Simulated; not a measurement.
**Run report: BaTiO₃, single-point calculation**

System: BaTiO₃ (Pm-3m, 5 atoms in the cell).
Method: DFT PBE, scalar-relativistic, plane waves, PAW, no spin polarisation.

It belongs to a series of runs on one base structure; here: volume × 1.000 of the coarse rest volume. Figures and captions count atoms from 1; the log counts them from 0 in places.

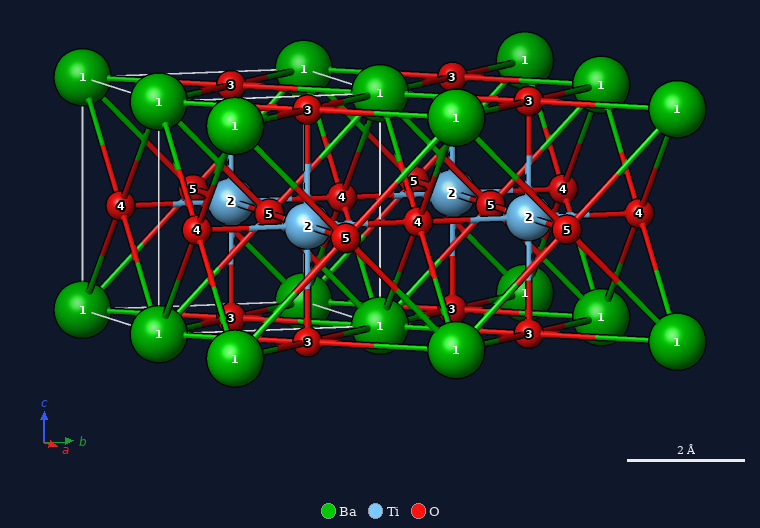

*The input geometry (ball-and-stick view of the cell of the calculation, repeated 2 × 2 × 1, seen slightly off an axis; atoms are numbered from 1 in the order of the input). An atom can appear more than once, as a periodic image.*

**The input**
```yaml
crystal:
  lattice:
    - [4.02, 0.0, 0.0]
    - [0.0, 4.02, 0.0]
    - [0.0, 0.0, 4.02]
  atoms:
    - { symbol: Ba, position: [0.0, 0.0, 0.0] }
    - { symbol: Ti, position: [0.5, 0.5, 0.5] }
    - { symbol: O, position: [0.5, 0.5, 0.0] }
    - { symbol: O, position: [0.5, 0.0, 0.5] }
    - { symbol: O, position: [0.0, 0.5, 0.5] }
basis:
  ecutwfc: 420
kpoints:
  mp_grid: { grid: [8, 8, 8] }
hamiltonian:
  xc: pbe
scf:
  occupations: { method: gaussian, width: 0.02 }
output:
  forces: true
  stress: true
  eigenvalues: true
  write_density: true
  write_potential: true
  elf: true
  volumetric_format: npy
```

Machine: 2 threads of Oxide Virtual Turin-like (Zen 5), 32 GiB of memory available, shared host.

Launched with:
```bash
dft run input.yaml --threads 2 --pin off --max-ram 6144MiB --backend cpu --events-out ev --progress --plain --runs-dir out
```

**The program's output**
```
Engine: dft, x86_64-unknown-linux-gnu
Pseudopotentials: kind: paw
Pseudopotential: Ba, paw, valence charge 10, recommended cutoff 420 eV (normal), Ba.paw
Pseudopotential: Ti, paw, valence charge 12, recommended cutoff 420 eV (normal), Ti.paw
Pseudopotential: O, paw, valence charge 6, recommended cutoff 420 eV (normal), O.paw
Functional definition: PBE
  parameter kappa = 0.804
  parameter beta = 0.06672455060314922
  exchange = pbe_x(kappa = kappa, mu = beta*pi^2/3)
  correlation = pbe_c(beta = beta)
Crystal: 5 atoms, lattice volume = 64.965 Å³
Basis set: ecut = 420 eV, 1309 PW (Γ), exchange–correlation on 54×54×54 points (8 copies of the dense FFT grid, shifted against one another)
Bands: 25, of which v1, the nominal top of the filled ones, is band 20 counted from 1 (19 counted from 0)
Symmetry: 48 space group operations
Space group: Pm-3m (ITA 221), of the structure as read, at distance tolerance 4.0e-5 Å
k-points: 35 of 512
Non-local potential: Ba, projectors of the file, l = 0: 3, l = 1: 2, l = 2: 2, l = 3: 2
Non-local potential: Ti, projectors of the file, l = 0: 3, l = 1: 2, l = 2: 3, l = 3: 1
Non-local potential: O, projectors of the file, l = 0: 2, l = 1: 2, l = 2: 1
PAW form: soft (Blöchl's): semilocal exchange-correlation on the pseudo side does not see the compensation charge
PAW one-centre angular grid: Ba, 194 points (default); XC on 64 Gauss nodes
PAW one-centre angular grid: Ti, 590 points (default); XC on 64 Gauss nodes
PAW one-centre angular grid: O, 110 points (default); XC on 64 Gauss nodes
Initial density: superposition of atomic densities (neutral atoms: chi_scale 0, normalization atom), corrected by the library's trained network
Initial wavefunctions: pseudopotential atomic-orbital guess
Functional: x = pbe(κ = 0.804, μ = 0.2195149727645171), c = pbe(β = 0.06672455060314922)
SCF iter   1: F=—  HF=-10159.566760 eV  |F-HF|=—  |Δ(HF+E_count)|=         —  Δρ=1.54e-3  dr2=8.24e-4  ethr=1.77e-3  ⟨swp⟩=6.4  Hψ=4409  notcnv=0
preconditioner: auto → Resta (q_TF=auto, 2.516 Å⁻¹)  ε∞=5.9  [insulator: Δε(μ)=1.768 eV  Ē_g=11.741 eV  σ=0.020 eV  W_gap=1.00  n_scr=18 (ndim 8)  ℏωp=26.1 eV  f_vac=0.000  D(μ)=0.00/eV (n_scr^D=0)  ε∞_Penn≈5.9]
SCF iter   2: F=—  HF=-10159.567028 eV  |F-HF|=—  |Δ(HF+E_count)|=   2.68e-4  Δρ=7.37e-4  dr2=1.98e-4  ethr=2.06e-6  ⟨swp⟩=2.0  Hψ=1823  notcnv=0  defer=9
SCF iter   3: F=—  HF=-10159.567154 eV  |F-HF|=—  |Δ(HF+E_count)|=   1.26e-4  Δρ=1.03e-4  dr2=1.22e-5  ethr=4.95e-7  ⟨swp⟩=2.8  Hψ=1373  notcnv=0  defer=12
SCF iter   4: F=—  HF=-10159.566386 eV  |F-HF|=—  |Δ(HF+E_count)|=   7.68e-4  Δρ=5.74e-5  dr2=2.67e-6  ethr=3.05e-8  ⟨swp⟩=2.0  Hψ=1501  notcnv=0  defer=12
SCF iter   5: F=—  HF=-10159.566386 eV  |F-HF|=—  |Δ(HF+E_count)|=   1.39e-7  Δρ=2.10e-5  dr2=1.74e-7  ethr=6.66e-9  ⟨swp⟩=2.6  Hψ=1480  notcnv=0  defer=12
SCF iter   6: F=-10159.566386 eV  HF=-10159.566386 eV  |F-HF|=9.04e-10  |Δ(HF+E_count)|=   6.88e-9  Δρ=5.76e-6  dr2=1.21e-8  ethr=2.50e-10  ⟨swp⟩=11.3  Hψ=6482  notcnv=0
SCF 1 converged in 6 iterations: F = -10159.566386 eV  dr2 = 1.21e-8
  greatest PAW one-centre occupation: 0.999 electrons in one spin orbital (limit 2), on the Ti atom at site 1 (counted from 0), in its partial waves of l = 0
SCF converged after 6 iterations
Free energy (F): -10159.566386 eV
Harris-Foulkes:  -10159.566386 eV  (|F-HF|=9.04e-10)
Internal energy: -10159.566386 eV  (E = F + TS)
E sigma→0 (E₀):  -10159.566386 eV
Fermi energy:    11.011126 eV
--- Per-component energies (eV) ---
  E_band       = -147.740900
  E_kinetic    = 968.421730
  E_local      = -2109.439752  (includes V_loc(G=0)·N_el)
  E_nonlocal   = 203.310788
  E_hartree    = 822.054998
  E_xc         = -491.116736
  E_vxc        = -545.660371  (∫ρ·V_xc dr)
  E_paw        = -6744.213916  (= ΣΔE_a)
  E_vpaw       = -308.491736  (= ΣTr[D̂ρ^β])
  E_aug_tail   = 0.007361  (compensation charges beyond the density's cutoff)
  E_ewald      = -2808.590858
  E_smearing   = -0.000000  (= −TS)
  E_closure    = -0.000000  (closes the sum)
  Σ components = -10159.566386   (vs F -10159.566386, Δ=0.00e0)
--- Forces (eV/Å), atoms counted from 1 ---
  atom   1  Ba    -0.00000000    -0.00000000     0.00000000
  atom   2  Ti     0.00000000    -0.00000000     0.00000000
  atom   3  O      0.00000000     0.00000000    -0.00000000
  atom   4  O     -0.00000000    -0.00000000     0.00000000
  atom   5  O      0.00000000    -0.00000000     0.00000000
  max |Σ_I F_I| component: 1.20e-28 eV/Å
--- Stress (GPa, compression-positive) ---
       -0.089427       0.000000       0.000000
       -0.000000      -0.089427       0.000000
       -0.000000       0.000000      -0.089427
  P = ⅓ Tr σ = -0.0894 GPa (-0.894 kbar)
--- Band table (eV; the first three rows and the last of 35) ---
  k-point 0: bands = ["-46.4821", "-22.6951", "-22.6951", "-22.6951", "-14.5468", "-6.6937", "-6.0218", "-6.0218", "0.2636", "0.2636", "0.2636", "7.8519", "7.8519", "7.8519", "9.0315", "9.0315", "9.0315", "10.0003", "10.0003", "10.0003", "11.9027", "11.9027", "11.9027", "13.9991", "13.9991"]
  k-point 1: bands = ["-46.4820", "-22.7022", "-22.6948", "-22.6948", "-14.5306", "-6.6992", "-6.0172", "-6.0114", "0.2867", "0.2867", "0.3218", "7.6008", "7.8133", "7.8133", "8.8645", "8.8645", "8.9071", "9.6138", "9.8879", "9.8879", "11.9202", "12.2090", "12.2090", "13.9998", "14.4222"]
  k-point 2: bands = ["-46.4817", "-22.7192", "-22.6941", "-22.6941", "-14.4909", "-6.7563", "-6.0062", "-5.9339", "0.3439", "0.3439", "0.4606", "7.0052", "7.6846", "7.6846", "8.5663", "8.5663", "8.6338", "8.9290", "9.6797", "9.6797", "11.9634", "12.8298", "12.8298", "14.0013", "15.1892"]
  k-point 34: bands = ["-46.4798", "-22.7378", "-22.7378", "-22.7378", "-14.2967", "-5.7991", "-5.7991", "-5.7991", "-0.4250", "-0.4250", "-0.4250", "5.7037", "6.3593", "6.3593", "7.7770", "7.7770", "7.7770", "10.1196", "10.1196", "10.1196", "14.2471", "14.2471", "14.2471", "16.8973", "16.8973"]
```

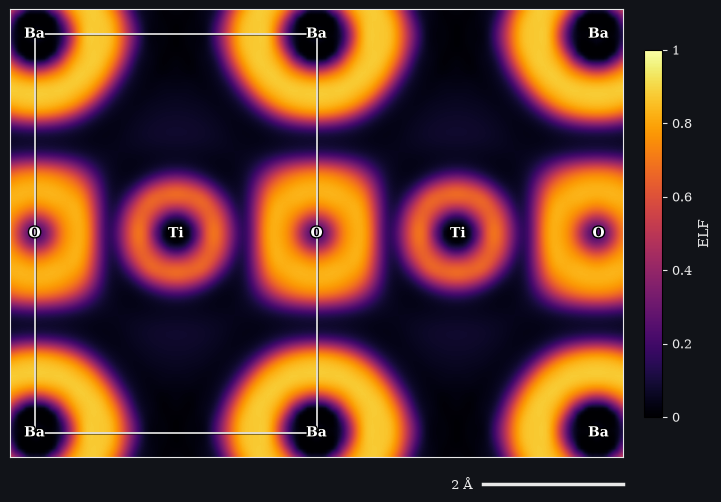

*Electron localisation function on the (101̄) plane of the conventional cell.*

Ti–O (2.01 Å): the ELF is about 0.20 at the midpoint. Ba–O (2.84 Å): the ELF is about 0.10 at the midpoint, which marks ionic bonding with no shared pair. The strong features right at Ba and Ti lie inside the PAW spheres (semicore, d or f shells) and say nothing about bonding. In a PAW calculation such maps are meaningful between the atoms, not at the nuclei.

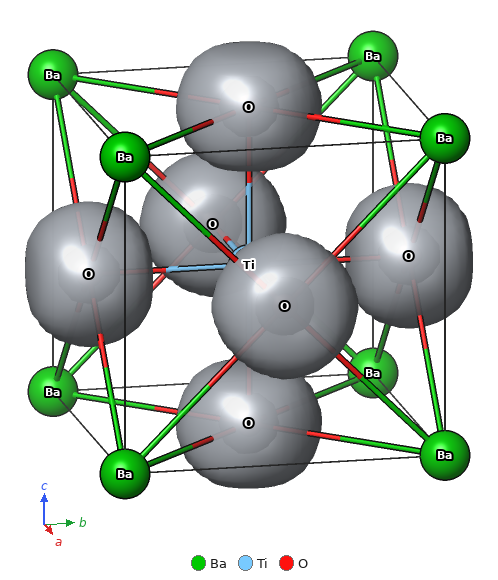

*Isosurface of the electron localisation function at 0.7 (grey), seen slightly off an axis. Only the valence region is drawn (cores and ρ < 0.01 e/Å³ removed). Sticks mark near contacts. The outline is the cell set on symmetry axes.*

Profiles from the grid: Ti–O (2.01 Å): the ELF is about 0.20 at the midpoint. Ba–O (2.84 Å): the ELF is about 0.10 at the midpoint (a largely ionic contact).

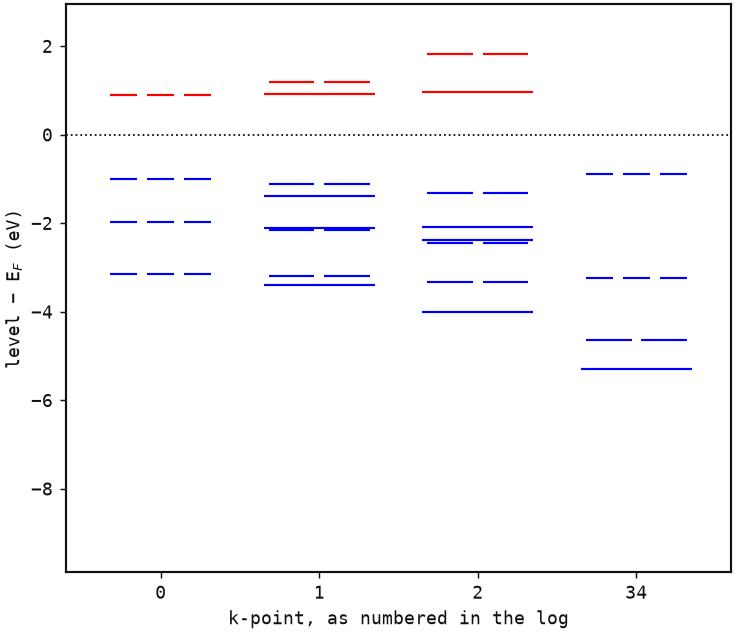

*Kohn–Sham levels near the Fermi level (dotted) at the few k-points that the log prints; levels within 0.02 eV of each other stand side by side.*

Among these points the highest filled and lowest empty levels are 1.78 eV apart, which is the gap on the mesh.

**Results in brief**

- outcome: converged
- space group (tolerance 0.01 Å): Pm-3m (221)
- electrons treated: 40
- free energy: −10159.5664 eV
- Fermi energy: 11.011 eV
- gap on the k-point mesh: 1.78 eV
- pressure: −0.09 GPa
- largest force (length of the vector): under 0.001 eV/Å
- wall time: 2.7 s (CPU time 4.8 s)
- peak memory: 0.43 GiB
